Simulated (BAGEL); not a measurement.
**CH4BCl (SMILES CBCl): HF/STO-3G (density fitting with qzvpp-jkfit)**

Aim: the vertical electron affinity of CH4BCl at HF/STO-3G (density fitting with qzvpp-jkfit), from 2 runs. 

The calculation is run with BAGEL 1.2.2.

4 further runs of the same task are left out: 3 that didn't finish, 1 set aside as unsound or not needed.

## 1. The structure to begin with

CH4BCl: 7 atoms, total charge 0, spin state singlet. SMILES: `CBCl`. Geometry: relaxed at PBE0-D4/def2-TZVP.

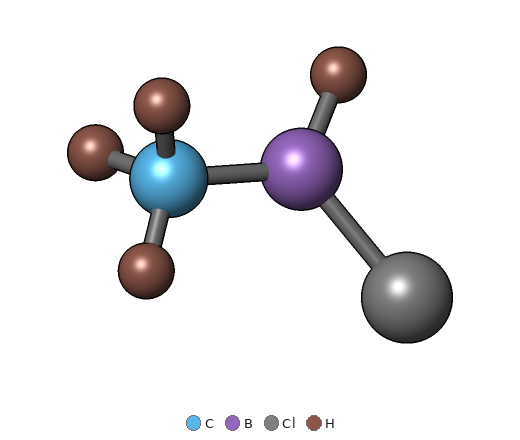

Viewed from a chosen angle; carbon blue, boron purple, chlorine grey, hydrogen brown.

## 2. The energy at HF/STO-3G (density fitting with qzvpp-jkfit)

The input, input.json:

```json
{ "bagel": [

{
  "title": "molecule",
  "basis": "sto-3g",
  "df_basis": "qzvpp-jkfit",
  "angstrom": true,
  "geometry": [
    { "atom": "C", "xyz": [   -0.618500,    0.323300,   -0.126800 ] },
    { "atom": "B", "xyz": [    0.777600,   -0.313900,    0.078200 ] },
    { "atom": "Cl", "xyz": [    0.975400,   -1.856900,    0.880400 ] },
    { "atom": "H", "xyz": [   -1.454000,   -0.274000,    0.237800 ] },
    { "atom": "H", "xyz": [   -0.767500,    0.541800,   -1.191000 ] },
    { "atom": "H", "xyz": [   -0.637600,    1.302900,    0.367500 ] },
    { "atom": "H", "xyz": [    1.785800,    0.208800,   -0.291700 ] }
  ]
},
{
  "title": "hf"
},
{
  "title": "print",
  "file": "orbitals.molden",
  "orbitals": true
}

]}
```

The run is started by

```
BAGEL_NUM_THREADS=1 BAGEL input.json > input.out
```

Log:

```text
* using 1 threads per process

  ===============================================================
  ===============================================================

  *** Geometry ***

  { "atom" : "C", "xyz" : [     -1.168796,      0.610948,     -0.239617 ] },
  { "atom" : "B", "xyz" : [      1.469451,     -0.593185,      0.147777 ] },
  { "atom" : "Cl", "xyz" : [      1.843239,     -3.509032,      1.663715 ] },
  { "atom" : "H", "xyz" : [     -2.747662,     -0.517785,      0.449377 ] },
  { "atom" : "H", "xyz" : [     -1.450365,      1.023854,     -2.250664 ] },
  { "atom" : "H", "xyz" : [     -1.204889,      2.462124,      0.694474 ] },
  { "atom" : "H", "xyz" : [      3.374673,      0.394575,     -0.551233 ] },

  Number of auxiliary basis functions:      350

  Since a DF basis is specified, we compute 2- and 3-index integrals:
    o Being stored without compression. Storage requirement is 0.001 GB

  Number of basis functions:       23
  Number of electrons      :       32

    * METHOD: MOLECULE                             0.11

  *** RHF ***

  === Nuclear Repulsion ===
    83.5866052462

      * DIIS with orbital gradients will be used.

  === RHF iteration (sto-3g) ===
      0       -518.67698692          0.01407033           0.01
      1       -518.72564355          0.00307600           0.01
      2       -518.72791216          0.00079287           0.01
      3       -518.72810276          0.00007403           0.01
      4       -518.72810474          0.00001952           0.01
      5       -518.72810491          0.00000357           0.01
      6       -518.72810491          0.00000060           0.01
      7       -518.72810491          0.00000012           0.01
      8       -518.72810491          0.00000003           0.01
      9       -518.72810491          0.00000001           0.01
    * SCF iteration converged.

    * Permanent dipole moment:
           (    0.245191,    -0.688862,     0.339007) a.u.

    * METHOD: HF                                   0.15

    * METHOD: PRINT                                0.00

  ===============================================================
```

It took 0.48 s on 1 thread of Intel Xeon 6975P-C (Granite Rapids), shared host; peak memory 0.082 GiB.

## 3. The doublet anion, same level

The input, calc.json:

```json
{ "bagel": [

{
  "title": "molecule",
  "basis": "sto-3g",
  "df_basis": "qzvpp-jkfit",
  "angstrom": true,
  "geometry": [
    { "atom": "C", "xyz": [   -0.618500,    0.323300,   -0.126800 ] },
    { "atom": "B", "xyz": [    0.777600,   -0.313900,    0.078200 ] },
    { "atom": "Cl", "xyz": [    0.975400,   -1.856900,    0.880400 ] },
    { "atom": "H", "xyz": [   -1.454000,   -0.274000,    0.237800 ] },
    { "atom": "H", "xyz": [   -0.767500,    0.541800,   -1.191000 ] },
    { "atom": "H", "xyz": [   -0.637600,    1.302900,    0.367500 ] },
    { "atom": "H", "xyz": [    1.785800,    0.208800,   -0.291700 ] }
  ]
},
{
  "title": "uhf",
  "charge": -1,
  "nopen": 1
},
{
  "title": "print",
  "file": "orbitals.molden",
  "orbitals": true
}

]}
```

The run is started by

```
BAGEL_NUM_THREADS=1 BAGEL calc.json > calc.out
```

Log:

```text
* using 1 threads per process

  ===============================================================
  ===============================================================

  *** Geometry ***

  { "atom" : "C", "xyz" : [     -1.168796,      0.610948,     -0.239617 ] },
  { "atom" : "B", "xyz" : [      1.469451,     -0.593185,      0.147777 ] },
  { "atom" : "Cl", "xyz" : [      1.843239,     -3.509032,      1.663715 ] },
  { "atom" : "H", "xyz" : [     -2.747662,     -0.517785,      0.449377 ] },
  { "atom" : "H", "xyz" : [     -1.450365,      1.023854,     -2.250664 ] },
  { "atom" : "H", "xyz" : [     -1.204889,      2.462124,      0.694474 ] },
  { "atom" : "H", "xyz" : [      3.374673,      0.394575,     -0.551233 ] },

  Number of auxiliary basis functions:      350

  Since a DF basis is specified, we compute 2- and 3-index integrals:
    o Being stored without compression. Storage requirement is 0.001 GB

  Number of basis functions:       23
  Number of electrons      :       32

    * METHOD: MOLECULE                             0.11

  *** Open-shell HF ***

  === Nuclear Repulsion ===
    83.5866052462

      * DIIS with orbital gradients will be used.

  === UHF iteration (sto-3g) ===
      0       -518.51792191          0.02051392           0.01
      1       -518.54941412          0.00518834           0.01
      2       -518.55234104          0.00155132           0.01
      3       -518.55289997          0.00014529           0.01
      4       -518.55296473          0.00003078           0.01
      5       -518.55297929          0.00000925           0.01
      6       -518.55298353          0.00000386           0.02
      7       -518.55298453          0.00000207           0.02
      8       -518.55298476          0.00000089           0.01
      9       -518.55298477          0.00000026           0.02
     10       -518.55298477          0.00000006           0.02
     11       -518.55298477          0.00000002           0.01
     12       -518.55298477          0.00000000           0.01
    * SCF iteration converged.

    * S^2 (UHF) is 0.7634

    * Permanent dipole moment:
           (    0.517191,     0.269436,    -0.193098) a.u.

    * METHOD: UHF                                  0.26

    * METHOD: PRINT                                0.00

  ===============================================================
```

It took 0.59 s on 1 thread of Intel Xeon 6975P-C (Granite Rapids), shared host; peak memory 0.082 GiB.

## 4. Outcome

At HF/STO-3G (density fitting with qzvpp-jkfit):

| quantity | value |
| --- | --- |
| singlet CH4BCl: total energy | -518.72810 Eh |
| singlet CH4BCl: dipole moment | 2.05 D |
| singlet CH4BCl: HOMO energy | -10.27 eV |
| singlet CH4BCl: LUMO energy | 6.07 eV |
| singlet CH4BCl: HOMO–LUMO gap | 16.33 eV |
| doublet anion: total energy | -518.55298 Eh |
| doublet anion: ⟨S²⟩ | 0.763 |
| vertical electron affinity (to the doublet anion) | -4.765 eV |

What this shows: The anion lies 4.77 eV (110 kcal/mol) above the neutral: the electron isn't bound at this level, and such a value depends on the basis. Without diffuse functions anions come out too high. Hartree–Fock misses the correlation that binds many anions. In a minimal basis such a difference can be off by several eV, whatever the method.
